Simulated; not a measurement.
# Single-point calculation of Cd2Ru

- system: Cd2Ru (I4/mmm, 3 atoms in the cell)
- method: DFT PBE, scalar-relativistic, plane waves, PAW, no spin polarisation

The structure was built on a prototype by a generator; it need not be a known phase. It belongs to a series of runs on one base structure; here: MoSi2 (C11b) type (I4/mmm, No. 139). Figures and captions count atoms from 1; the log counts them from 0 in places.

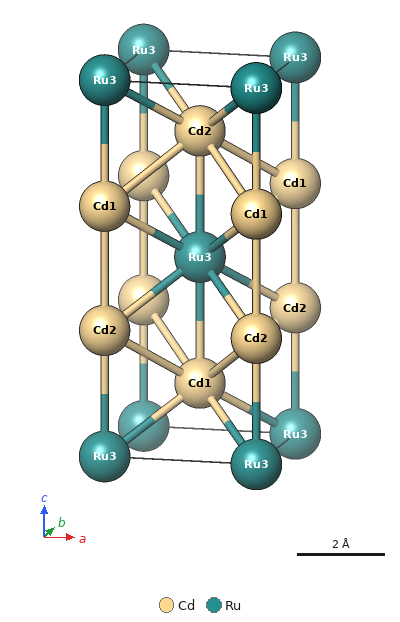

**Figure 1.** The input geometry (ball-and-stick view of the cell 2 times as large as that of the calculation, set on its symmetry axes, seen slightly off an axis; atoms are numbered from 1 in the order of the input). Near neighbours in the crystal (not all of them lie inside the picture): Cd has 5 Cd at 2.94 to 2.98 Å and 5 Ru at 2.96 to 2.98 Å; Ru has 10 Cd at 2.96 to 2.98 Å.

## The input
```yaml
crystal:
  lattice:
    - [-1.8135844973, 1.8135844973, 4.4489494699]
    - [1.8135844973, -1.8135844973, 4.4489494699]
    - [1.8135844973, 1.8135844973, -4.4489494699]
  atoms:
    - { symbol: Cd, position: [0.665, 0.665, 0.0] }
    - { symbol: Cd, position: [0.335, 0.335, 0.0] }
    - { symbol: Ru, position: [0.0, 0.0, 0.0] }
basis:
  ecutwfc: 420
kpoints:
  mp_grid: { grid: [8, 8, 8] }
hamiltonian:
  xc: pbe
scf:
  occupations: { method: gaussian, width: 0.1 }
  lower_state_search: "off"
output:
  forces: true
  stress: true
  eigenvalues: true
```

Machine: 1 thread of Arm Neoverse V2, 112 GiB of memory available, shared host.

Command:
```bash
dft run input.yaml --threads 1 --pin off --max-ram 2560MiB --backend cpu --events-out ev --progress --plain --runs-dir out
```

## Log
```
basis.fft_grid_basis auto: the FFT boxes are laid along the combinations [[1, 0, 1], [0, 1, 1], [0, 0, 1]] of the cell's own vectors, 3.627, 3.627 and 5.135 Å long. The dense box has 25×25×36 points. Along the cell's own vectors, as sized, it would have 36×36×36, 2.07 times as many. Of the 16 symmetry operations that the crystal satisfies within crystal.symmetry.tolerance (time reversal apart; of a slab, those that keep its plane) the dense box along the cell's own vectors carries 16, and the one as laid loses 12 of those. basis.fft_grid_basis: typed keeps the cell's own vectors: state it where this run's energies or levels are differenced outside the engine with another run's, or held beside a run that keeps those vectors.
Engine: dft, aarch64-unknown-linux-gnu
Pseudopotentials: kind: paw
Pseudopotential: Cd, paw, valence charge 20, recommended cutoff 420 eV (normal), Cd.paw
Pseudopotential: Ru, paw, valence charge 16, recommended cutoff 420 eV (normal), Ru.paw
Functional definition: PBE
  parameter kappa = 0.804
  parameter beta = 0.06672455060314922
  exchange = pbe_x(kappa = kappa, mu = beta*pi^2/3)
  correlation = pbe_c(beta = beta)
Crystal: 3 atoms, lattice volume = 58.532 Å³
Basis set: ecut = 420 eV, 1147 PW (Γ), FFT grids on a1+a3, a2+a3, a3, exchange–correlation on 50×50×72 points (8 copies of the dense FFT grid, shifted against one another)
Bands: 34, of which v1, the nominal top of the filled ones, is band 28 counted from 1 (27 counted from 0)
Symmetry: 16 space group operations
Space group: I4/mmm (ITA 139), of the structure as read, at distance tolerance 3.9e-5 Å
k-points: 59 of 512
Non-local potential: Cd, projectors of the file, l = 0: 3, l = 1: 2, l = 2: 2, l = 3: 1
Non-local potential: Ru, projectors of the file, l = 0: 3, l = 1: 2, l = 2: 2, l = 3: 1
PAW form: soft (Blöchl's): semilocal exchange-correlation on the pseudo side does not see the compensation charge
PAW one-centre angular grid: Cd, 590 points (default); XC on 64 Gauss nodes
PAW one-centre angular grid: Ru, 590 points (default); XC on 64 Gauss nodes
Initial density: superposition of atomic densities (neutral atoms: chi_scale 0, normalization atom), corrected by the library's trained network
Initial wavefunctions: pseudopotential atomic-orbital guess
Functional: x = pbe(κ = 0.804, μ = 0.2195149727645171), c = pbe(β = 0.06672455060314922)
SCF iter   1: F=—  HF=-22386.306521 eV  |F-HF|=—  |Δ(HF+E_count)|=         —  Δρ=5.02e-3  dr2=2.04e-2  ethr=1.77e-3  ⟨swp⟩=5.9  Hψ=7111  notcnv=0  defer=6
preconditioner: auto → Kerker (q_TF=auto, 2.708 Å⁻¹)  [metal: Δε(μ)=0.036 eV  Ē_g=10.674 eV  σ=0.100 eV  W_gap=0.20  n_scr=14 (ndim 8)  ℏωp=27.5 eV  f_vac=0.000  D(μ)=2.91/eV (n_scr^D=32)]
SCF iter   2: F=—  HF=-22386.306019 eV  |F-HF|=—  |Δ(HF+E_count)|=   5.02e-4  Δρ=2.49e-3  dr2=6.08e-3  ethr=3.65e-5  ⟨swp⟩=1.0  Hψ=2480  notcnv=0  defer=6
SCF iter   3: F=—  HF=-22386.305315 eV  |F-HF|=—  |Δ(HF+E_count)|=   7.04e-4  Δρ=4.14e-4  dr2=3.19e-4  ethr=1.09e-5  ⟨swp⟩=1.4  Hψ=1966  notcnv=0  defer=6
SCF iter   4: F=—  HF=-22386.305264 eV  |F-HF|=—  |Δ(HF+E_count)|=   5.16e-5  Δρ=1.48e-4  dr2=1.58e-5  ethr=5.69e-7  ⟨swp⟩=2.1  Hψ=2552  notcnv=0  defer=6
SCF iter   5: F=—  HF=-22386.305236 eV  |F-HF|=—  |Δ(HF+E_count)|=   2.75e-5  Δρ=4.73e-5  dr2=1.17e-6  ethr=2.82e-8  ⟨swp⟩=2.1  Hψ=3197  notcnv=0  defer=6
SCF iter   6: F=—  HF=-22386.305236 eV  |F-HF|=—  |Δ(HF+E_count)|=   1.92e-7  Δρ=1.81e-5  dr2=1.90e-7  ethr=2.09e-9  ⟨swp⟩=2.1  Hψ=3148  notcnv=0  defer=6
SCF iter   7: F=-22386.305236 eV  HF=-22386.305236 eV  |F-HF|=1.86e-9  |Δ(HF+E_count)|=   1.66e-8  Δρ=4.94e-6  dr2=1.29e-8  ethr=1.79e-10  ⟨swp⟩=7.4  Hψ=7698  notcnv=0
SCF 1 converged in 7 iterations: F = -22386.305236 eV  dr2 = 1.29e-8
  greatest PAW one-centre occupation: 1.000 electrons in one spin orbital (limit 2), on the Cd atom at site 1 (counted from 0), in its partial waves of l = 0
SCF converged after 7 iterations
Free energy (F): -22386.305236 eV
Harris-Foulkes:  -22386.305236 eV  (|F-HF|=1.86e-9)
Internal energy: -22386.289676 eV  (E = F + TS)
E sigma→0 (E₀):  -22386.297456 eV
Entropy (-TS):   -0.015560 eV (-5.187 meV/atom)
Fermi energy:    15.381613 eV
--- Per-component energies (eV) ---
  E_band       = -888.400876
  E_kinetic    = 1522.991522
  E_local      = -7251.585720  (includes V_loc(G=0)·N_el)
  E_nonlocal   = 411.448954
  E_hartree    = 3204.652107
  E_xc         = -542.707739
  E_vxc        = -680.693485  (∫ρ·V_xc dr)
  E_paw        = -11626.150208  (= ΣΔE_a)
  E_vpaw       = -1299.868879  (= ΣTr[D̂ρ^β])
  E_aug_tail   = -0.000133  (compensation charges beyond the density's cutoff)
  E_ewald      = -8104.938458
  E_smearing   = -0.015560  (= −TS)
  E_closure    = -0.000000  (closes the sum)
  Σ components = -22386.305236   (vs F -22386.305236, Δ=0.00e0)
--- Forces (eV/Å), atoms counted from 1 ---
  atom   1  Cd     0.00000000     0.00000000    -0.55689811
  atom   2  Cd     0.00000000     0.00000000     0.55689811
  atom   3  Ru     0.00000000     0.00000000     0.00000000
  max |Σ_I F_I| component: 2.60e-18 eV/Å
--- Stress (GPa, compression-positive) ---
       -7.765467       0.000000       0.000000
        0.000000      -7.765467      -0.000000
        0.000000      -0.000000      -4.635846
  P = ⅓ Tr σ = -6.7223 GPa (-67.223 kbar)
--- Band table (eV; the first three rows and the last of 59) ---
  k-point 0: bands = ["-86.9356", "-86.9302", "-56.0551", "-47.9971", "-47.9971", "-47.9942", "-47.9756", "-47.9756", "-47.9588", "-26.0824", "-26.0824", "-26.0688", "6.5963", "6.7968", "6.9511", "6.9913", "7.1157", "7.1157", "7.2521", "7.2648", "7.2648", "7.4854", "7.6613", "13.0999", "14.1294", "14.6087", "14.6087", "15.4405", "16.9943", "19.0818", "22.7351", "22.7351", "23.0624", "23.0624"]
  k-point 1: bands = ["-86.9353", "-86.9305", "-56.0548", "-47.9978", "-47.9954", "-47.9946", "-47.9774", "-47.9755", "-47.9587", "-26.0853", "-26.0852", "-26.0682", "6.6651", "6.7081", "6.9357", "6.9662", "7.1227", "7.1266", "7.1369", "7.2185", "7.4045", "7.6767", "7.9437", "13.3463", "14.2524", "14.4313", "14.4315", "15.2429", "17.6772", "19.1951", "20.2597", "21.2983", "21.4980", "22.1345"]
  k-point 2: bands = ["-86.9345", "-86.9312", "-56.0542", "-47.9995", "-47.9985", "-47.9879", "-47.9816", "-47.9753", "-47.9594", "-26.0922", "-26.0919", "-26.0671", "6.5063", "6.8121", "6.8890", "7.0018", "7.0531", "7.0720", "7.1779", "7.1833", "7.4860", "7.7488", "9.2591", "13.6718", "13.9204", "14.2999", "14.6541", "14.7764", "17.8098", "19.5249", "19.6696", "19.9333", "20.3779", "20.6602"]
  k-point 58: bands = ["-86.9344", "-86.9315", "-56.0551", "-47.9988", "-47.9988", "-47.9799", "-47.9739", "-47.9739", "-47.9730", "-26.0823", "-26.0823", "-26.0694", "6.3885", "6.4672", "6.8586", "6.8586", "6.8802", "7.3846", "7.4113", "7.5404", "7.5404", "7.5685", "9.5524", "10.0827", "14.1585", "15.0267", "15.1121", "15.1121", "15.4351", "19.1805", "19.1805", "23.6224", "24.8356", "25.0629"]
```

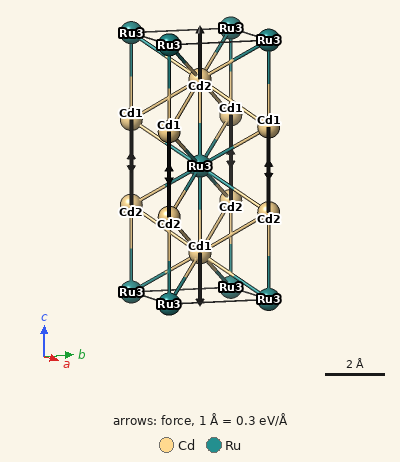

**Figure 2.** Forces on the atoms as black arrows (ball-and-stick view of the cell 2 times as large as that of the calculation, set on its symmetry axes, seen slightly off an axis; atoms are numbered from 1 in the order of the input). The largest act on Cd1, Cd2 (0.56 eV/Å). The geometry is not a stationary point of this energy.

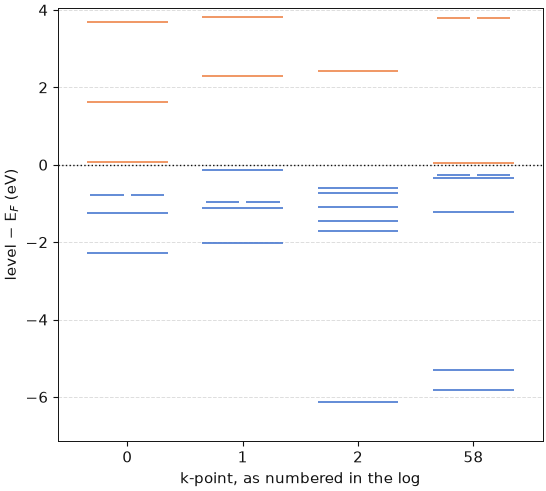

**Figure 3.** Kohn–Sham levels near the Fermi level (dotted) at the few k-points that the log prints; levels within 0.02 eV of each other stand side by side. The system is metallic on the full mesh.

## Results in brief

- outcome: converged
- space group (tolerance 0.01 Å): I4/mmm (139)
- electrons treated: 56
- free energy: −22386.3052 eV
- Fermi energy: 15.382 eV
- gap on the k-point mesh: none (metallic)
- pressure: −6.72 GPa
- largest force (length of the vector): 0.557 eV/Å
- wall time: 4.2 s
- peak memory: 0.37 GiB

The cell is under a tension of 6.7 GPa at this level, so it is not at its equilibrium volume.
